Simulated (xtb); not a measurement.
# Geometry relaxation, with input and output: C₃H₆B₂ (part 3 of 3)

The same run, continued: C₃H₆B₂, SMILES BC1=CCB1; GFN2-xTB (xtb 6.7.1). 

Geometry of the input (Å):
```
B  -2.0343  -0.2191  0.3955
C  -0.6093  -0.0648  0.1107
C  0.5997  0.2929  0.7856
C  1.6796  -0.1800  -0.0878
B  0.4005  0.0890  -1.1474
H  -2.5854  -1.0598  0.8521
H  -2.7108  0.5534  -0.2469
H  0.7607  0.8163  1.6700
H  1.8502  -1.3288  -0.0744
H  2.6210  0.3050  -0.0663
H  0.2688  0.8508  -2.0196
```

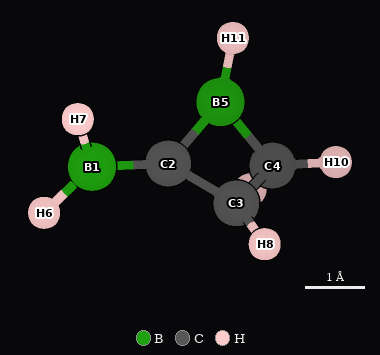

The geometry at step 4 of the log (ball-and-stick view, seen at a tilt; atoms are numbered from 1 in the order of the input).

### What the program printed, continued
```
         :::::::::::::::::::::::::::::::::::::::::::::::::::::
         ::                     SUMMARY                     ::
         :::::::::::::::::::::::::::::::::::::::::::::::::::::
         :: total energy             -11.863620391760 Eh    ::
         :: gradient norm              0.000439080266 Eh/a0 ::
         :: HOMO-LUMO gap              3.375593220346 eV    ::
         ::.................................................::
         :: SCC energy               -12.057646128358 Eh    ::
         :: -> isotropic ES            0.040231905004 Eh    ::
         :: -> anisotropic ES          0.005535635694 Eh    ::
         :: -> anisotropic XC          0.005528124297 Eh    ::
         :: -> dispersion             -0.005308977886 Eh    ::
         :: repulsion energy           0.194025736598 Eh    ::
         :: add. restraining           0.000000000000 Eh    ::
         :: total charge               0.000000000000 e     ::
         :::::::::::::::::::::::::::::::::::::::::::::::::::::

           -------------------------------------------------
          |                Numerical Hessian                |
           -------------------------------------------------
step length          :   0.00500
SCC accuracy         :   0.30000
Hessian scale factor :   1.00000
frozen atoms in %    :   0.00000    0
RMS gradient         :   0.00044
estimated CPU  time      0.01 min

writing file <hessian>.

 projected vibrational frequencies (cm⁻¹)
eigval :       -0.00    -0.00    -0.00     0.00     0.00     0.00
eigval :      189.63   211.99   265.64   389.25   566.23   654.63
eigval :      739.42   800.15   807.05   828.38   865.57   909.25
eigval :      950.31  1023.87  1045.21  1109.50  1156.77  1184.24
eigval :     1238.52  1476.43  1598.39  2610.67  2639.13  2691.48
eigval :     2991.31  3027.79  3032.06
           -------------------------------------------------
          |                Property Printout                |
           -------------------------------------------------

    * Orbital Energies and Occupations

         #    Occupation            Energy/Eh            Energy/eV
      -------------------------------------------------------------
         1        2.0000           -0.6234182             -16.9641
         2        2.0000           -0.5723503             -15.5744
         3        2.0000           -0.5418816             -14.7453
         4        2.0000           -0.5083622             -13.8332
         5        2.0000           -0.4952338             -13.4760
         6        2.0000           -0.4733968             -12.8818
         7        2.0000           -0.4640866             -12.6284
         8        2.0000           -0.4399407             -11.9714
         9        2.0000           -0.4322831             -11.7630
        10        2.0000           -0.4022712             -10.9464
        11        2.0000           -0.3959351             -10.7739
        12        2.0000           -0.3765811             -10.2473 (HOMO)
        13                         -0.2525303              -6.8717 (LUMO)
        14                         -0.2061743              -5.6103
        15                         -0.1747334              -4.7547
        16                          0.0926443               2.5210
        17                          0.1331749               3.6239
        18                          0.1933155               5.2604
        19                          0.2165109               5.8916
        20                          0.2614582               7.1146
        21                          0.2983524               8.1186
        22                          0.3266332               8.8881
        23                          0.3653340               9.9412
       ...                                ...                  ...
        26                          0.7170138              19.5109
      -------------------------------------------------------------
                  HL-Gap            0.1240508 Eh            3.3756 eV
             Fermi-level           -0.3145557 Eh           -8.5595 eV

     #   Z          covCN         q      C6AA      α(0)
     1   5 b        2.782     0.212    18.122     7.117
     2   6 c        2.863    -0.130    31.320     9.173
     3   6 c        3.674    -0.009    20.976     6.563
     4   6 c        3.800    -0.132    23.042     6.835
     5   5 b        3.533     0.230    18.009     7.028
     6   1 h        0.938    -0.089     5.201     3.566
     7   1 h        0.939    -0.090     5.228     3.575
     8   1 h        0.925     0.022     2.707     2.573
     9   1 h        0.925     0.045     2.385     2.415
    10   1 h        0.925     0.019     2.750     2.593
    11   1 h        0.941    -0.076     4.780     3.418

 Mol. C6AA /au·bohr⁶  :       1226.060326
 Mol. C8AA /au·bohr⁸  :      30341.276154
 Mol. α(0) /au        :         54.855986

Wiberg/Mayer (AO) data.
largest (>0.10) Wiberg bond orders for each atom

 ---------------------------------------------------------------------------
     #   Z sym  total        # sym  WBO       # sym  WBO       # sym  WBO
 ---------------------------------------------------------------------------
     1   5 b    3.261 --     2 c    1.183     7 h    0.961     6 h    0.960
     2   6 c    3.915 --     3 c    1.578     1 b    1.183     5 b    1.065
     3   6 c    3.949 --     2 c    1.578     4 c    1.032     8 h    0.958
                             5 b    0.292
     4   6 c    3.960 --     3 c    1.032    10 h    0.976     9 h    0.954
                             5 b    0.952
     5   5 b    3.394 --     2 c    1.065    11 h    0.961     4 c    0.952
                             3 c    0.292
     6   1 h    0.992 --     1 b    0.960
     7   1 h    0.991 --     1 b    0.961
     8   1 h    1.000 --     3 c    0.958
     9   1 h    0.998 --     4 c    0.954
    10   1 h    0.999 --     4 c    0.976
    11   1 h    0.994 --     5 b    0.961
 ---------------------------------------------------------------------------

Topologies differ in total number of bonds
Writing topology from bond orders to xtbtopo.mol

molecular dipole:
                 x           y           z       tot (Debye)
 q only:        0.205      -0.028      -0.103
   full:        0.365       0.119       0.228       1.135
molecular quadrupole (traceless):
                xx          xy          yy          xz          yz          zz
 q only:       -1.323      -0.307       0.612       0.076       1.080       0.711
  q+dip:       -0.438       0.152       0.742       1.026       0.332      -0.304
   full:       -2.024       0.076       1.719       0.998       2.028       0.305

           -------------------------------------------------
          |                Geometry Summary                 |
           -------------------------------------------------

      molecular mass/u    :       63.7019083
   center of mass at/Å    :        0.0384322      -0.0161652       0.0163658
  moments of inertia/u·Å² :        0.3280512E+02   0.1227012E+03   0.1425301E+03
rotational constants/cm⁻¹ :        0.5138721E+00   0.1373877E+00   0.1182742E+00

 * 11 selected distances

     #   Z          #   Z                                           value/Å
     1   5 b        2   6 c                                       1.5023986
     2   6 c        3   6 c                                       1.3688540
     3   6 c        4   6 c                                       1.4915195
     2   6 c        5   5 b                                       1.5346574
     4   6 c        5   5 b                                       1.5841342 (max)
     1   5 b        6   1 h                                       1.1722890
     1   5 b        7   1 h                                       1.1713918
     3   6 c        8   1 h                                       1.0813938 (min)
     4   6 c        9   1 h                                       1.0843298
     4   6 c       10   1 h                                       1.0892187
     5   5 b       11   1 h                                       1.1631486

 * 4 distinct bonds (by element types)

   Z      Z             #   av. dist./Å        max./Å        min./Å
   1 H    5 B           3     1.1689431     1.1722890     1.1631486
   1 H    6 C           3     1.0849808     1.0892187     1.0813938
   5 B    6 C           3     1.5403967     1.5841342     1.5023986
   6 C    6 C           2     1.4301867     1.4915195     1.3688540

           -------------------------------------------------
          |               Frequency Printout                |
           -------------------------------------------------
 projected vibrational frequencies (cm⁻¹)
eigval :       -0.00    -0.00    -0.00     0.00     0.00     0.00
eigval :      189.63   211.99   265.64   389.25   566.23   654.63
eigval :      739.42   800.15   807.05   828.38   865.57   909.25
eigval :      950.31  1023.87  1045.21  1109.50  1156.77  1184.24
eigval :     1238.52  1476.43  1598.39  2610.67  2639.13  2691.48
eigval :     2991.31  3027.79  3032.06
 reduced masses (amu)
   1:  8.64   2:  9.68   3:  9.75   4:  9.38   5: 10.27   6:  9.23   7:  7.87   8:  5.50
   9:  4.26  10:  7.99  11:  7.45  12:  4.02  13:  4.81  14:  4.45  15:  4.31  16:  4.49
  17:  5.11  18:  7.02  19:  6.80  20:  7.03  21:  4.24  22:  5.43  23:  4.19  24:  6.56
  25:  7.87  26:  2.38  27: 11.58  28:  1.44  29:  2.11  30:  1.89  31:  1.87  32:  1.80
  33:  1.68
 IR intensities (km·mol⁻¹)
   1:  0.40   2:  0.11   3:  0.36   4:  0.21   5:  0.05   6:  0.25   7:  2.99   8:  4.28
   9: 17.62  10:  2.71  11:  1.54  12: 32.59  13:  9.77  14: 62.96  15: 64.80  16: 40.67
  17:  6.42  18: 14.44  19: 13.28  20: 15.03  21:  4.31  22: 24.38  23: 15.00  24:112.41
Molecule has no symmetry elements
It seems to be the C1 point group
  25:  4.93  26:  1.05  27: 32.39  28:156.61  29:126.02  30:142.29  31: 62.81  32: 57.28
  33: 45.06
 Raman intensities (Ä⁴*amu⁻¹)
   1:  0.00   2:  0.00   3:  0.00   4:  0.00   5:  0.00   6:  0.00   7:  0.00   8:  0.00
   9:  0.00  10:  0.00  11:  0.00  12:  0.00  13:  0.00  14:  0.00  15:  0.00  16:  0.00
  17:  0.00  18:  0.00  19:  0.00  20:  0.00  21:  0.00  22:  0.00  23:  0.00  24:  0.00
  25:  0.00  26:  0.00  27:  0.00  28:  0.00  29:  0.00  30:  0.00  31:  0.00  32:  0.00
  33:  0.00
 output can be read by thermo (or use thermo option).
 writing <g98.out> molden fake output.
 recommended (thermochemical) frequency scaling factor: 1.0
           -------------------------------------------------
          |             Thermodynamic Functions             |
           -------------------------------------------------

c1  symmetry found (for desy threshold:  0.10E+00) used in thermo

          ...................................................
          :                      SETUP                      :
          :.................................................:
          :  # frequencies                          27      :
          :  # imaginary freq.                       0      :
          :  linear?                             false      :
          :  only rotor calc.                    false      :
          :  symmetry                               c1      :
          :  rotational number                       1      :
          :  scaling factor                  1.0000000      :
          :  rotor cutoff                   50.0000000 cm⁻¹ :
          :  imag. cutoff                  -20.0000000 cm⁻¹ :
          :.................................................:

    mode    ω/cm⁻¹     T·S(HO)/kcal·mol⁻¹    T·S(FR)/kcal·mol⁻¹   T·S(vib)
   ------------------------------------------------------------------------
       1    189.63    -0.66529 ( 99.52%)    -0.66137 (  0.48%)    -0.66528
       2    211.99    -0.60419 ( 99.69%)    -0.62839 (  0.31%)    -0.60427
       3    265.64    -0.48431 ( 99.87%)    -0.56160 (  0.13%)    -0.48441
   ------------------------------------------------------------------------

   temp. (K)  partition function   enthalpy   heat capacity  entropy
                                   cal/mol     cal/K/mol   cal/K/mol   J/K/mol
 298.15  VIB   5.56                 1786.426     14.766      9.401
         ROT  0.579E+05              888.752      2.981     24.773
         INT  0.322E+06             2675.178     17.747     34.174
         TR   0.492E+27             1481.254      4.968     38.356
         TOT                        4156.4321    22.7150    72.5301   303.4661

       T/K    H(0)-H(T)+PV         H(T)/Eh          T*S/Eh         G(T)/Eh
   ------------------------------------------------------------------------
    298.15    0.662370E-02    0.863661E-01    0.344614E-01    0.519047E-01
   ------------------------------------------------------------------------

         :::::::::::::::::::::::::::::::::::::::::::::::::::::
         ::                  THERMODYNAMIC                  ::
         :::::::::::::::::::::::::::::::::::::::::::::::::::::
         :: total free energy         -11.811715678123 Eh   ::
         ::.................................................::
         :: total energy              -11.863620391757 Eh   ::
         :: zero point energy           0.079742428973 Eh   ::
         :: G(RRHO) w/o ZPVE           -0.027837715338 Eh   ::
         :: G(RRHO) contrib.            0.051904713634 Eh   ::
         :::::::::::::::::::::::::::::::::::::::::::::::::::::

optimized geometry written to: xtbopt.coord

           -------------------------------------------------
          | TOTAL ENERGY              -11.863620391757 Eh   |
          | TOTAL ENTHALPY            -11.777254266617 Eh   |
          | TOTAL FREE ENERGY         -11.811715678123 Eh   |
          | GRADIENT NORM               0.000439135627 Eh/α |
          | HOMO-LUMO GAP               3.375594638546 eV   |
           -------------------------------------------------

------------------------------------------------------------------------
------------------------------------------------------------------------
 total:
 *  cpu-time:     0 d,  0 h,  0 min,  0.888 sec
 * ratio c/w:     0.458 speedup
 SCF:
 *  cpu-time:     0 d,  0 h,  0 min,  0.016 sec
 * ratio c/w:     0.330 speedup
 ANC optimizer:
 *  cpu-time:     0 d,  0 h,  0 min,  0.155 sec
 * ratio c/w:     0.314 speedup
 analytical hessian:
 *  cpu-time:     0 d,  0 h,  0 min,  0.691 sec
 * ratio c/w:     0.531 speedup
```

### File vibspectrum
```
$vibrational spectrum
#  mode     symmetry     wave number   IR intensity    selection rules
#                         cm**(-1)      (km*mol⁻¹)        IR
     1                      -0.00         0.00000          -
     2                      -0.00         0.00000          -
     3                      -0.00         0.00000          -
     4                       0.00         0.00000          -
     5                       0.00         0.00000          -
     6                       0.00         0.00000          -
     7        a            189.63         2.98991         YES
     8        a            211.99         4.28051         YES
     9        a            265.64        17.62344         YES
    10        a            389.25         2.71204         YES
    11        a            566.23         1.54038         YES
    12        a            654.63        32.59333         YES
    13        a            739.42         9.77155         YES
    14        a            800.15        62.95704         YES
    15        a            807.05        64.80484         YES
    16        a            828.38        40.67175         YES
    17        a            865.57         6.42114         YES
    18        a            909.25        14.43793         YES
    19        a            950.31        13.28338         YES
    20        a           1023.87        15.03004         YES
    21        a           1045.21         4.30570         YES
    22        a           1109.50        24.38221         YES
    23        a           1156.77        14.99570         YES
    24        a           1184.24       112.40868         YES
    25        a           1238.52         4.93499         YES
    26        a           1476.43         1.04702         YES
    27        a           1598.39        32.38804         YES
    28        a           2610.67       156.60528         YES
    29        a           2639.13       126.02365         YES
    30        a           2691.48       142.29089         YES
    31        a           2991.31        62.80685         YES
    32        a           3027.79        57.27765         YES
    33        a           3032.06        45.06065         YES
$end
```

### Standard error
```
normal termination of xtb
```

### Trajectory as extended XYZ (Å, eV, eV/Å), 9 frames, from step=0 to step=8
```
11
Properties=species:S:1:pos:R:3 step=0 energy=-322.11345
B    -2.0343   -0.2191    0.3955
C    -0.6093   -0.0648    0.1107
C     0.5997    0.2929    0.7856
C     1.6796   -0.1800   -0.0878
B     0.4005    0.0890   -1.1474
H    -2.5854   -1.0598    0.8521
H    -2.7108    0.5534   -0.2469
H     0.7607    0.8163    1.6700
H     1.8502   -1.3288   -0.0744
H     2.6210    0.3050   -0.0663
H     0.2688    0.8508   -2.0196
11
Properties=species:S:1:pos:R:3 step=1 energy=-322.70200
B    -2.0436   -0.2235    0.3116
C    -0.5730   -0.0744    0.1069
C     0.5946    0.2360    0.7857
C     1.6748   -0.2071   -0.1203
B     0.4093    0.1395   -1.0928
H    -2.5798   -1.0647    0.8998
H    -2.7409    0.5850   -0.2292
H     0.7373    0.8211    1.6703
H     1.8647   -1.3008   -0.0368
H     2.6203    0.3110   -0.1040
H     0.2769    0.8327   -2.0198
11
Properties=species:S:1:pos:R:3 step=2 energy=-322.80331
B    -2.0596   -0.1663    0.3165
C    -0.5659   -0.0593    0.1315
C     0.5900    0.1994    0.7943
C     1.6685   -0.2283   -0.1421
B     0.4073    0.1557   -1.0214
H    -2.5535   -1.0549    0.9120
H    -2.7522    0.5448   -0.2965
H     0.7267    0.8106    1.6813
H     1.8715   -1.2794   -0.0750
H     2.6101    0.3258   -0.1451
H     0.2979    0.8067   -1.9840
11
Properties=species:S:1:pos:R:3 step=3 energy=-322.82169
B    -2.0650   -0.1848    0.2912
C    -0.5741   -0.0674    0.1145
C     0.5867    0.2060    0.7813
C     1.6687   -0.2375   -0.1441
B     0.4161    0.1663   -1.0312
H    -2.5397   -1.0521    0.9366
H    -2.7736    0.5590   -0.2723
H     0.7201    0.8111    1.6697
H     1.8858   -1.2965   -0.0445
H     2.6040    0.3239   -0.1473
H     0.3115    0.8268   -1.9824
11
Properties=species:S:1:pos:R:3 step=4 energy=-322.82444
B    -2.0665   -0.1799    0.2993
C    -0.5797   -0.0630    0.1136
C     0.5862    0.2103    0.7779
C     1.6682   -0.2403   -0.1443
B     0.4178    0.1648   -1.0311
H    -2.5295   -1.0576    0.9268
H    -2.7810    0.5583   -0.2666
H     0.7203    0.8130    1.6662
H     1.8849   -1.2999   -0.0410
H     2.6017    0.3220   -0.1483
H     0.3184    0.8272   -1.9810
11
Properties=species:S:1:pos:R:3 step=5 energy=-322.82524
B    -2.0673   -0.1798    0.2977
C    -0.5822   -0.0609    0.1097
C     0.5832    0.2141    0.7734
C     1.6673   -0.2441   -0.1432
B     0.4219    0.1637   -1.0301
H    -2.5160   -1.0617    0.9267
H    -2.7887    0.5607   -0.2561
H     0.7146    0.8182    1.6608
H     1.8802   -1.3021   -0.0426
H     2.6001    0.3184   -0.1458
H     0.3274    0.8285   -1.9791
11
Properties=species:S:1:pos:R:3 step=6 energy=-322.82538
B    -2.0673   -0.1779    0.2990
C    -0.5828   -0.0587    0.1071
C     0.5823    0.2150    0.7701
C     1.6667   -0.2477   -0.1441
B     0.4216    0.1672   -1.0309
H    -2.5064   -1.0644    0.9267
H    -2.7923    0.5568   -0.2543
H     0.7131    0.8223    1.6554
H     1.8761   -1.3058   -0.0351
H     2.6007    0.3126   -0.1445
H     0.3289    0.8355   -1.9780
11
Properties=species:S:1:pos:R:3 step=7 energy=-322.82553
B    -2.0678   -0.1787    0.2977
C    -0.5829   -0.0576    0.1057
C     0.5820    0.2146    0.7709
C     1.6673   -0.2461   -0.1430
B     0.4225    0.1658   -1.0318
H    -2.5061   -1.0641    0.9282
H    -2.7943    0.5572   -0.2523
H     0.7126    0.8222    1.6558
H     1.8748   -1.3051   -0.0379
H     2.6024    0.3125   -0.1429
H     0.3302    0.8344   -1.9791
11
Properties=species:S:1:pos:R:3 step=8 energy=-322.82556
B    -2.0676   -0.1792    0.2980
C    -0.5827   -0.0570    0.1047
C     0.5816    0.2154    0.7710
C     1.6667   -0.2463   -0.1423
B     0.4232    0.1671   -1.0324
H    -2.5049   -1.0639    0.9306
H    -2.7956    0.5548   -0.2529
H     0.7121    0.8234    1.6557
H     1.8728   -1.3059   -0.0395
H     2.6028    0.3105   -0.1418
H     0.3323    0.8359   -1.9797
```

### Key numbers

```tsv
quantity	value
outcome	converged
electrons treated	24
total energy	−11.863620 hartree
dispersion energy	−0.005309 hartree
basis functions	26
HOMO	−10.25 eV
LUMO	−6.87 eV
zero-point energy	0.079742 hartree
dipole moment	1.14 D
wavenumbers, lowest and highest	190 and 3032 cm⁻¹
hardware	1 thread of Intel Xeon @ 2.50GHz (Skylake/Cascade Lake), 189 GiB of memory available, shared host
wall time	2.3 s
peak memory	0.07 GiB
```

Settings noted for this run: method = gfn2-xtb; task = optfreq; opt_level = normal; x = {}; partner = base.
